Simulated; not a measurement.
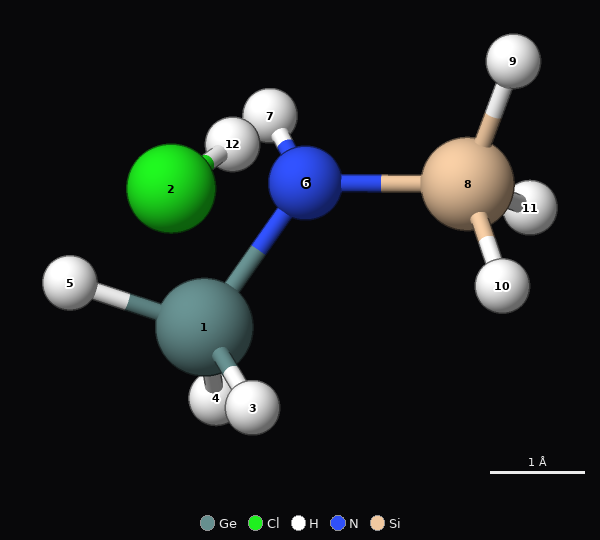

*The structure as given in the input (ball-and-stick view, seen at a tilt; atoms are numbered from 1 in the order of the input). Sticks mark near contacts.*

Bond lengths as drawn: Cl–H 1.33 Å, Ge–H 1.53 to 1.54 Å, Ge–N 1.89 Å, H–N 1.02 Å, H–Si 1.49 to 1.50 Å and N–Si 1.75 Å.

Geometry relaxation, with input and output: GeSiNH8Cl

System: GeSiNH8Cl.
Method: RKS PBE0/def2-SVP.

It belongs to a series of runs on one base structure; here: end point B relaxed. Figures and captions count atoms from 1; the log counts them from 0 in places.

**Input file**
```yaml
crystal:
  periodic: [false, false, false]
  atoms:
    - { symbol: Ge, position_ang: [-0.534903, 0.244822, -0.195492] }
    - { symbol: Cl, position_ang: [0.636461, -1.439238, 2.551802] }
    - { symbol: H, position_ang: [0.519294, 1.030637, 0.58368] }
    - { symbol: H, position_ang: [-0.959249, 1.033258, -1.45417] }
    - { symbol: H, position_ang: [-0.078169, -1.16347, -0.589629] }
    - { symbol: "N", position_ang: [-2.027019, 0.039776, 0.949272] }
    - { symbol: H, position_ang: [-2.704109, -0.629757, 0.592949] }
    - { symbol: Si, position_ang: [-2.694472, 1.313562, 1.938269] }
    - { symbol: H, position_ang: [-3.419088, 0.739136, 3.115311] }
    - { symbol: H, position_ang: [-1.563546, 2.175367, 2.394887] }
    - { symbol: H, position_ang: [-3.665937, 2.167173, 1.183341] }
    - { symbol: H, position_ang: [-0.628164, -1.111167, 2.28188] }
basis:
  gaussian: { orbitals: def2-SVP }
hamiltonian:
  xc: pbe0
relax:
  f_tol: 0.03
  max_steps: 50
output:
  orbitals: {}
```

Launched with:
```bash
dft run input.yaml --threads 4 --pin off --max-ram 5120MiB --backend cpu --events-out ev --progress --plain --runs-dir out
```

**Log**
```
The last accepted step is kept in [file] (removed where the run ends without a failure and the disk answers)
Engine: dft, aarch64-unknown-linux-gnu
Functional definition: PBE0
  parameter a = 0.25
  parameter kappa = 0.804
  parameter beta = 0.06672455060314922
  exchange = (1 - a)*pbe_x(kappa = kappa, mu = beta*pi^2/3) + a*exact_x
  correlation = pbe_c(beta = beta)
1285 factors; integrals over basis functions are off by at most 3.2e-4 eV
mean field evaluation 1: about -78503.6153 eV, gradient 4.9e1 eV
mean field evaluation 2: about -78494.5511 eV, gradient 7.7e1 eV
mean field evaluation 4: about -78508.2425 eV, gradient 2.8e0 eV
mean field evaluation 8: about -78508.2654 eV, gradient 1.1e-1 eV
mean field evaluation 16: about -78508.2655 eV, gradient 3.1e-5 eV
mean field -78508.26546056 eV, -2885.1255408620 hartree, gradient 3.1e-5 eV, S^2 0.000000; 0 other end points of the search recorded, 0 dependent functions left out
the calculation of the forces begins
reference -78508.26549157 eV, -2885.1255420017 hartree; 39, 39 occupied and 83, 83 virtual orbitals, 1285 factors
relax step   1: F+E_penalty+E_count = -78508.26546056 eV  Δ(F+E_penalty+E_count) = +0.000e0 eV  max|allowed force component| = 8.941e-1 eV/Å  Δτ_max = 0.0000 Å  (25 SCF iters, accepted)
these checks for a lower state are left out or cut short: starts, cluster_reference, orbital_swaps, neighbouring_geometries, increment
1285 factors; integrals over basis functions are off by at most 3.4e-4 eV
mean field -78508.32369093 eV, -2885.1276807886 hartree, gradient 1.1e-5 eV, S^2 0.000000; 0 other end points of the search recorded, 0 dependent functions left out
the calculation of the forces begins
reference -78508.32372177 eV, -2885.1276819220 hartree; 39, 39 occupied and 83, 83 virtual orbitals, 1285 factors
relax step   2: F+E_penalty+E_count = -78508.32369093 eV  Δ(F+E_penalty+E_count) = -5.823e-2 eV  max|allowed force component| = 1.100e0 eV/Å  Δτ_max = 0.1989 Å  (28 SCF iters, accepted)
these checks for a lower state are left out or cut short: starts, cluster_reference, orbital_swaps, neighbouring_geometries, increment
1285 factors; integrals over basis functions are off by at most 3.5e-4 eV
mean field -78508.39806011 eV, -2885.1304138056 hartree, gradient 2.1e-5 eV, S^2 0.000000; 0 other end points of the search recorded, 0 dependent functions left out
the calculation of the forces begins
reference -78508.39809016 eV, -2885.1304149098 hartree; 39, 39 occupied and 83, 83 virtual orbitals, 1285 factors
relax step   3: F+E_penalty+E_count = -78508.39806011 eV  Δ(F+E_penalty+E_count) = -7.437e-2 eV  max|allowed force component| = 4.149e-1 eV/Å  Δτ_max = 0.1955 Å  (27 SCF iters, accepted)
these checks for a lower state are left out or cut short: starts, cluster_reference, orbital_swaps, neighbouring_geometries, increment
1285 factors; integrals over basis functions are off by at most 3.9e-4 eV
mean field evaluation 32: about -78508.4214 eV, gradient 1.1e-1 eV
mean field -78508.43011933 eV, -2885.1315919600 hartree, gradient 2.6e-5 eV, S^2 0.000000; 0 other end points of the search recorded, 0 dependent functions left out
the calculation of the forces begins
reference -78508.43014922 eV, -2885.1315930586 hartree; 39, 39 occupied and 83, 83 virtual orbitals, 1285 factors
relax step   4: F+E_penalty+E_count = -78508.43011933 eV  Δ(F+E_penalty+E_count) = -3.206e-2 eV  max|allowed force component| = 1.848e-1 eV/Å  Δτ_max = 0.1931 Å  (28 SCF iters, accepted)
these checks for a lower state are left out or cut short: starts, cluster_reference, orbital_swaps, neighbouring_geometries, increment
1285 factors; integrals over basis functions are off by at most 3.9e-4 eV
mean field -78508.43716105 eV, -2885.1318507386 hartree, gradient 6.7e-5 eV, S^2 0.000000; 0 other end points of the search recorded, 0 dependent functions left out
the calculation of the forces begins
reference -78508.43719120 eV, -2885.1318518465 hartree; 39, 39 occupied and 83, 83 virtual orbitals, 1285 factors
relax step   5: F+E_penalty+E_count = -78508.43716105 eV  Δ(F+E_penalty+E_count) = -7.042e-3 eV  max|allowed force component| = 1.118e-1 eV/Å  Δτ_max = 0.0993 Å  (24 SCF iters, accepted)
these checks for a lower state are left out or cut short: starts, cluster_reference, orbital_swaps, neighbouring_geometries, increment
1285 factors; integrals over basis functions are off by at most 3.7e-4 eV
mean field -78508.43953099 eV, -2885.1319378321 hartree, gradient 6.3e-5 eV, S^2 0.000000; 0 other end points of the search recorded, 0 dependent functions left out
the calculation of the forces begins
reference -78508.43956137 eV, -2885.1319389489 hartree; 39, 39 occupied and 83, 83 virtual orbitals, 1285 factors
relax step   6: F+E_penalty+E_count = -78508.43953099 eV  Δ(F+E_penalty+E_count) = -2.370e-3 eV  max|allowed force component| = 7.509e-2 eV/Å  Δτ_max = 0.0810 Å  (24 SCF iters, accepted)
these checks for a lower state are left out or cut short: starts, cluster_reference, orbital_swaps, neighbouring_geometries, increment
1285 factors; integrals over basis functions are off by at most 3.9e-4 eV
mean field -78508.43993782 eV, -2885.1319527828 hartree, gradient 6.1e-5 eV, S^2 0.000000; 0 other end points of the search recorded, 0 dependent functions left out
the calculation of the forces begins
reference -78508.43996825 eV, -2885.1319539012 hartree; 39, 39 occupied and 83, 83 virtual orbitals, 1285 factors
relax step   7: F+E_penalty+E_count = -78508.43993782 eV  Δ(F+E_penalty+E_count) = -4.068e-4 eV  max|allowed force component| = 4.402e-2 eV/Å  Δτ_max = 0.0408 Å  (26 SCF iters, accepted)
these checks for a lower state are left out or cut short: starts, cluster_reference, orbital_swaps, neighbouring_geometries, increment
1285 factors; integrals over basis functions are off by at most 3.8e-4 eV
mean field -78508.44012657 eV, -2885.1319597193 hartree, gradient 1.3e-5 eV, S^2 0.000000; 0 other end points of the search recorded, 0 dependent functions left out
the calculation of the forces begins
reference -78508.44015703 eV, -2885.1319608390 hartree; 39, 39 occupied and 83, 83 virtual orbitals, 1285 factors
relax step   8: F+E_penalty+E_count = -78508.44012657 eV  Δ(F+E_penalty+E_count) = -1.888e-4 eV  max|allowed force component| = 2.098e-2 eV/Å  Δτ_max = 0.0218 Å  (23 SCF iters, accepted)
1285 factors; integrals over basis functions are off by at most 3.8e-4 eV
mean field evaluation 64: about -78508.4230 eV, gradient 2.4e0 eV
```

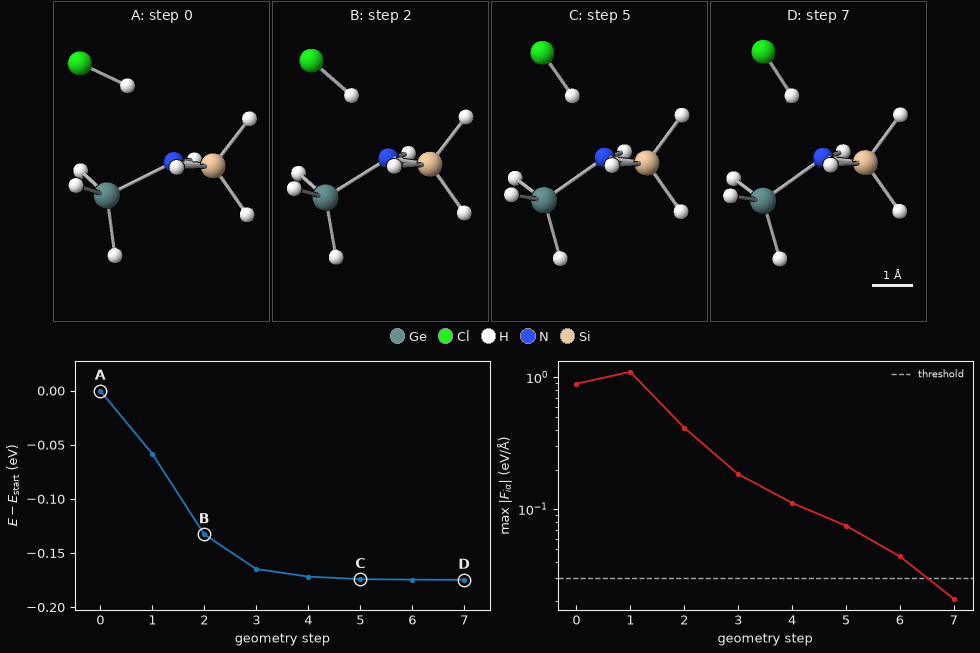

*Frames of the relaxation (ball-and-stick view, seen at a tilt) above the curves, on which the letters mark them (the first geometry is step 0 here and step 1 in the log).*

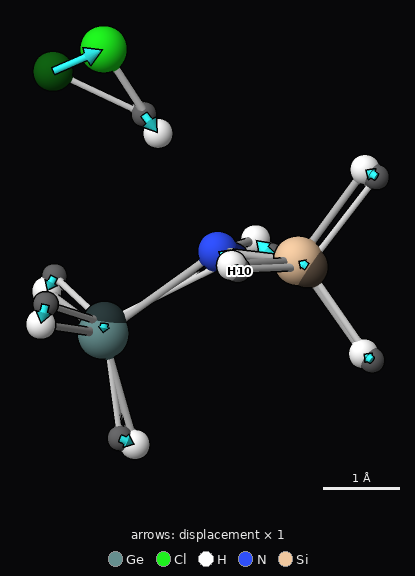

*Start (faint) and end (solid) with the displacements as teal arrows, at true length (ball-and-stick view, seen at a tilt). The two geometries are laid on each other by the best rigid fit.*

Over 7 geometry steps the energy falls by 0.175 eV. The largest force component goes from 0.89 to 0.021 eV/Å. The atom that moves furthest after the best rigid fit is Cl2 (0.73 Å). Largest moves by element: Cl 0.73 Å, H 0.32 Å, N 0.22 Å, Si 0.14 Å, Ge 0.14 Å. Distances before and after: Ge1–N6 1.892 → 1.873 Å, N6–Si8 1.745 → 1.764 Å, Si8–H9 1.497 → 1.491 Å. (Atoms are counted from 1 in the order of the input.)

```
mean field -78508.44012657 eV, -2885.1319597193 hartree, gradient 1.3e-5 eV, S^2 0.000000; 1 other end points of the search recorded, 0 dependent functions left out
the calculation of the forces begins
reference -78508.44015703 eV, -2885.1319608390 hartree; 39, 39 occupied and 83, 83 virtual orbitals, 1285 factors
Total energy: -78508.44015703 eV, -2885.1319608390 hartree
Atom 0 at    -0.533724     0.312735    -0.313468 Å, force    -0.004518    -0.007908     0.019010 eV/Å
Atom 1 at     0.039687    -1.481626     2.987012 Å, force    -0.008693     0.006188    -0.012724 eV/Å
Atom 2 at     0.546462     1.168011     0.356577 Å, force    -0.001840     0.003103    -0.001152 eV/Å
Atom 3 at    -1.163741     1.067160    -1.500945 Å, force    -0.000933     0.001100    -0.006615 eV/Å
Atom 4 at    -0.004218    -1.053833    -0.765704 Å, force     0.000690    -0.000423    -0.000030 eV/Å
Atom 5 at    -1.820627    -0.025144     1.004807 Å, force     0.000916     0.001196    -0.020982 eV/Å
Atom 6 at    -2.470973    -0.757784     0.718292 Å, force     0.002536     0.007962     0.006469 eV/Å
Atom 7 at    -2.570380     1.248617     1.967779 Å, force     0.006681    -0.009989    -0.000509 eV/Å
Atom 8 at    -3.275643     0.619150     3.120702 Å, force    -0.001682    -0.002148     0.000785 eV/Å
Atom 9 at    -1.475479     2.145201     2.433826 Å, force     0.001924    -0.000746     0.000635 eV/Å
Atom 10 at    -3.557837     2.060414     1.188350 Å, force    -0.002180     0.003405     0.000057 eV/Å
Atom 11 at    -0.832428    -0.902803     2.154872 Å, force     0.007099    -0.001739     0.015057 eV/Å
Dipole moment:    -0.397721     0.248550    -0.567315 e Å
```

**Trajectory as extended XYZ (Å, eV, eV/Å), 8 frames, from step=1 to step=8**
```
12
Properties=species:S:1:pos:R:3:forces:R:3 step=1 energy=-78508.26546
Ge   -0.5349    0.2448   -0.1955   -0.5692   0.0702   0.1054
Cl    0.6365   -1.4392    2.5518   -0.8941   0.1230  -0.0171
H     0.5193    1.0306    0.5837    0.0147   0.0225   0.0223
H    -0.9592    1.0333   -1.4542    0.0130  -0.0060  -0.0265
H    -0.0782   -1.1635   -0.5896    0.0129  -0.0189  -0.0162
N    -2.0270    0.0398    0.9493    0.7699  -0.0940  -0.0418
H    -2.7041   -0.6298    0.5929   -0.0253  -0.0790  -0.0213
Si   -2.6945    1.3136    1.9383   -0.0687   0.0519  -0.0617
H    -3.4191    0.7391    3.1153    0.0368  -0.0071  -0.0211
H    -1.5635    2.1754    2.3949   -0.0051  -0.0385   0.0071
H    -3.6659    2.1672    1.1833   -0.0387   0.0697   0.0412
H    -0.6282   -1.1112    2.2819    0.7538  -0.0938   0.0297
12
Properties=species:S:1:pos:R:3:forces:R:3 step=2 energy=-78508.32369
Ge   -0.5529    0.2666   -0.2229   -0.1162  -0.0010   0.0450
Cl    0.5236   -1.5117    2.6986   -1.0996   0.4449  -0.4686
H     0.5060    1.0515    0.5547    0.0289   0.0268  -0.0250
H    -0.9883    1.0471   -1.4819   -0.0574   0.0001   0.0333
H    -0.0844   -1.1405   -0.6151    0.0126   0.0089  -0.0260
N    -1.9723    0.0161    0.9827    0.4018  -0.1217  -0.1637
H    -2.6416   -0.6697    0.6368   -0.0026  -0.0753   0.0508
Si   -2.6784    1.3020    1.9338   -0.0540   0.1390   0.2303
H    -3.3954    0.7285    3.1149    0.0171  -0.0283  -0.0509
H    -1.5549    2.1671    2.3988   -0.0002   0.0005  -0.0217
H    -3.6592    2.1583    1.1895    0.0313  -0.0332  -0.0410
H    -0.6210   -1.0152    2.1621    0.8383  -0.3607   0.4376
12
Properties=species:S:1:pos:R:3:forces:R:3 step=3 energy=-78508.39806
Ge   -0.5352    0.2748   -0.2407    0.0804  -0.0331   0.0035
Cl    0.3418   -1.4417    2.6821   -0.4149   0.1144  -0.0796
H     0.5293    1.0746    0.5151    0.0223   0.0260  -0.0553
H    -1.0194    1.0515   -1.4846   -0.0811  -0.0082   0.0670
H    -0.0598   -1.1267   -0.6451    0.0129   0.0311  -0.0357
N    -1.9020   -0.0085    1.0123   -0.1476  -0.3814  -0.2274
H    -2.5607   -0.7317    0.6976    0.1996   0.2154   0.1216
Si   -2.6364    1.2740    1.9522   -0.0908   0.2315   0.1990
H    -3.3554    0.6932    3.1272    0.0365  -0.0405  -0.0457
H    -1.5251    2.1576    2.4101   -0.0078  -0.0038  -0.0033
H    -3.6217    2.1131    1.1932    0.0423  -0.0556  -0.0370
H    -0.7742   -0.9301    2.1327    0.3481  -0.0958   0.0928
12
Properties=species:S:1:pos:R:3:forces:R:3 step=4 energy=-78508.43012
Ge   -0.5218    0.2834   -0.2618   -0.0763   0.0638  -0.0780
Cl    0.1921   -1.4620    2.8024   -0.1848   0.0853  -0.0769
H     0.5548    1.1143    0.4443   -0.0073  -0.0237  -0.0169
H    -1.1011    1.0616   -1.4659    0.0248  -0.0377   0.0462
H    -0.0329   -1.1017   -0.7034    0.0133   0.0256   0.0045
N    -1.8637   -0.0185    1.0153    0.1729  -0.0254  -0.0197
H    -2.5102   -0.7478    0.7218   -0.0640  -0.0790  -0.0284
Si   -2.6067    1.2620    1.9613   -0.0688   0.1312   0.0824
H    -3.3211    0.6582    3.1254    0.0268  -0.0078  -0.0248
H    -1.5036    2.1558    2.4170   -0.0122  -0.0069   0.0056
H    -3.5926    2.0796    1.1820    0.0264  -0.0258  -0.0007
H    -0.8120   -0.8848    2.1138    0.1492  -0.0998   0.1066
12
Properties=species:S:1:pos:R:3:forces:R:3 step=5 energy=-78508.43716
Ge   -0.5281    0.2988   -0.2863   -0.0616   0.0073   0.0210
Cl    0.1317   -1.4754    2.8800   -0.1118   0.0476  -0.0496
H     0.5557    1.1314    0.4048   -0.0021   0.0091  -0.0048
H    -1.1288    1.0701   -1.4811    0.0080  -0.0174   0.0257
H    -0.0203   -1.0764   -0.7342    0.0005  -0.0047  -0.0066
N    -1.8439   -0.0210    1.0144    0.0553  -0.0764  -0.0732
H    -2.4913   -0.7563    0.7256    0.0221   0.0429   0.0127
Si   -2.5921    1.2592    1.9639   -0.0253   0.0345   0.0254
H    -3.3006    0.6441    3.1241    0.0060   0.0005  -0.0105
H    -1.4944    2.1565    2.4237   -0.0064  -0.0001   0.0003
H    -3.5782    2.0672    1.1775    0.0068  -0.0011   0.0089
H    -0.8284   -0.8980    2.1395    0.1086  -0.0421   0.0508
12
Properties=species:S:1:pos:R:3:forces:R:3 step=6 energy=-78508.43953
Ge   -0.5316    0.3065   -0.3012   -0.0561  -0.0075   0.0480
Cl    0.0831   -1.4861    2.9439   -0.0107   0.0060  -0.0073
H     0.5502    1.1508    0.3784    0.0084   0.0046   0.0027
H    -1.1471    1.0706   -1.4896   -0.0069   0.0049  -0.0124
H    -0.0153   -1.0638   -0.7552    0.0072  -0.0077   0.0003
N    -1.8322   -0.0236    1.0100    0.0751   0.0215  -0.0469
H    -2.4810   -0.7557    0.7204   -0.0114  -0.0037   0.0080
Si   -2.5818    1.2553    1.9652    0.0057  -0.0247  -0.0017
H    -3.2876    0.6334    3.1223   -0.0032  -0.0007  -0.0003
H    -1.4877    2.1545    2.4284    0.0044  -0.0010  -0.0020
H    -3.5686    2.0625    1.1807   -0.0054   0.0081   0.0010
H    -0.8194   -0.9042    2.1488   -0.0068   0.0002   0.0107
12
Properties=species:S:1:pos:R:3:forces:R:3 step=7 energy=-78508.43994
Ge   -0.5325    0.3111   -0.3098   -0.0169  -0.0159   0.0385
Cl    0.0515   -1.4878    2.9697   -0.0105   0.0090  -0.0032
H     0.5495    1.1626    0.3619   -0.0004   0.0015   0.0001
H    -1.1598    1.0700   -1.4955   -0.0069   0.0037  -0.0097
H    -0.0084   -1.0564   -0.7650    0.0025  -0.0003   0.0010
N    -1.8215   -0.0261    1.0089    0.0301   0.0440  -0.0229
H    -2.4705   -0.7589    0.7218   -0.0156  -0.0114   0.0028
Si   -2.5734    1.2506    1.9668    0.0050  -0.0186  -0.0106
H    -3.2792    0.6242    3.1210   -0.0027  -0.0024   0.0035
H    -1.4808    2.1506    2.4314    0.0057  -0.0027   0.0007
H    -3.5605    2.0585    1.1834   -0.0056   0.0059  -0.0009
H    -0.8331   -0.8983    2.1576    0.0151  -0.0128   0.0007
12
Properties=species:S:1:pos:R:3:forces:R:3 step=8 energy=-78508.44013
Ge   -0.5337    0.3127   -0.3135   -0.0045  -0.0079   0.0190
Cl    0.0397   -1.4816    2.9870   -0.0087   0.0062  -0.0127
H     0.5465    1.1680    0.3566   -0.0018   0.0031  -0.0012
H    -1.1637    1.0672   -1.5009   -0.0009   0.0011  -0.0066
H    -0.0042   -1.0538   -0.7657    0.0007  -0.0004   0.0000
N    -1.8206   -0.0251    1.0048    0.0009   0.0012  -0.0210
H    -2.4710   -0.7578    0.7183    0.0025   0.0080   0.0065
Si   -2.5704    1.2486    1.9678    0.0067  -0.0100  -0.0005
H    -3.2756    0.6191    3.1207   -0.0017  -0.0021   0.0008
H    -1.4755    2.1452    2.4338    0.0019  -0.0007   0.0006
H    -3.5578    2.0604    1.1884   -0.0022   0.0034   0.0001
H    -0.8324   -0.9028    2.1549    0.0071  -0.0017   0.0151
```

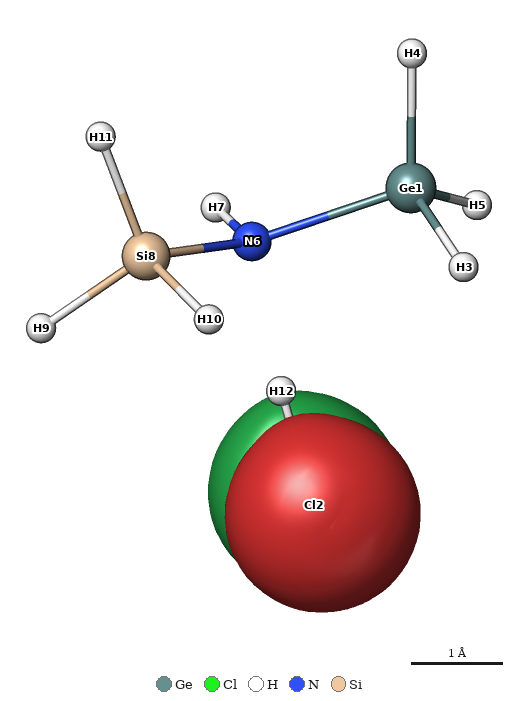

*The HOMO−1 at ±0.15 Å⁻³ᐟ² (green and red are the two phases), seen at a tilt.*

Its energy is −8.05 eV.

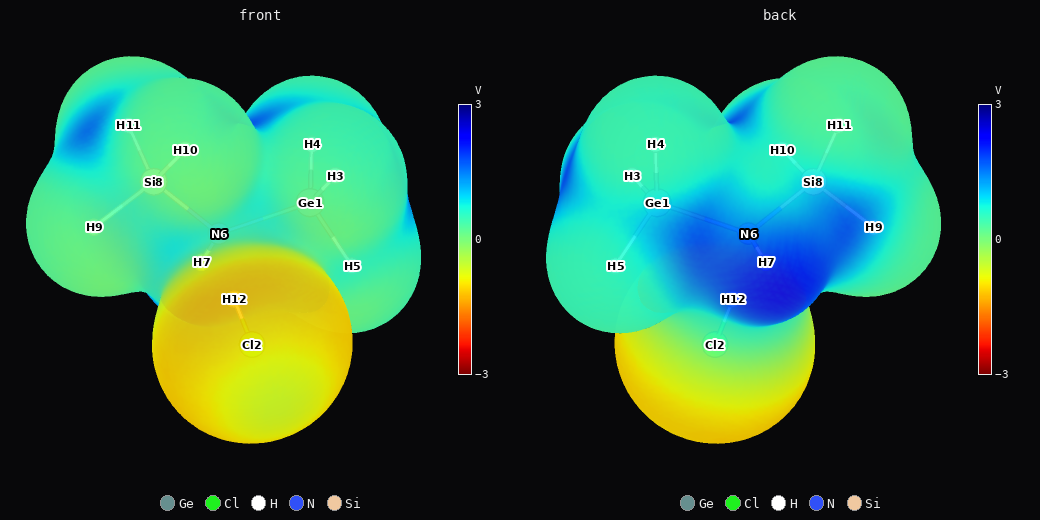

*The molecular electrostatic potential painted on the density surface at 0.002 e/bohr³, seen at a tilt and from behind; red is negative and blue positive.*

**Summary**

- outcome: converged
- total energy: −78508.4402 eV
- mean-field energy: −78508.4402 eV
- largest force (length of the vector) at the end: 0.021 eV/Å
- hardware: 4 threads of Arm Neoverse N1, 60 GiB of memory available, shared host
- wall time: 37 s (CPU time 2.2 min)
- peak memory: 0.32 GiB
